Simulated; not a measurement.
# RuS₂: electron bands, by shell

A single layer of RuS₂ with a hexagonal cell, 2.6 Å from its lowest to its highest nuclei; a = 3.464 Å in the plane. Calculated with the PBE functional (a plane-wave cutoff of 420 eV and 9 × 9 × 1 k-points). The size of the dots shows how much of each state lies on each shell, as shares of the weight projected on atoms.

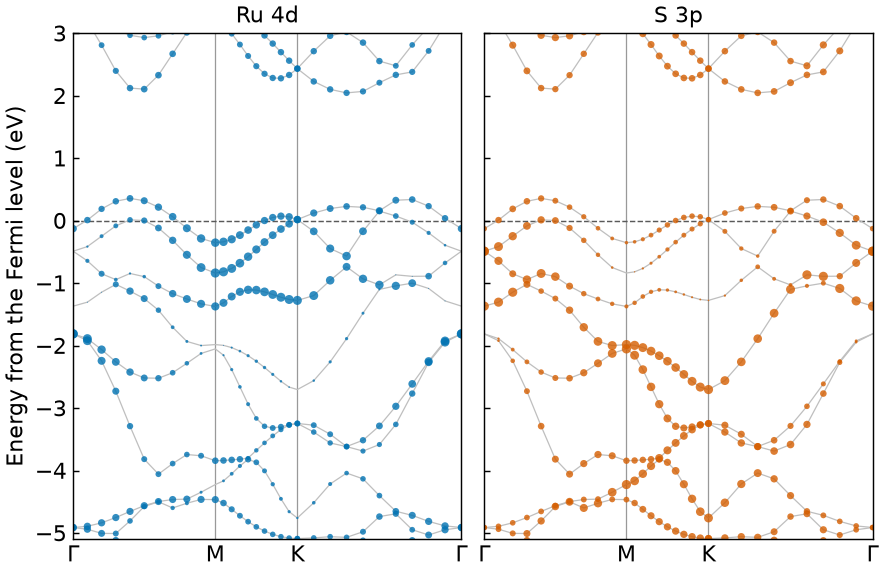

Within 0.3 eV of the Fermi level the states on these lines have 57 % of their weight on Ru 4d and 43 % on S 3p. The run leaves out spin–orbit coupling, which splits some of these bands by up to a few tenths of an eV.

Measured cost: 6.1 s on 8 threads of Arm Neoverse V1, shared host (SCF and bands, PBE, RuS2, 3 atoms, k-mesh 9×9×1, cutoff 420 eV).
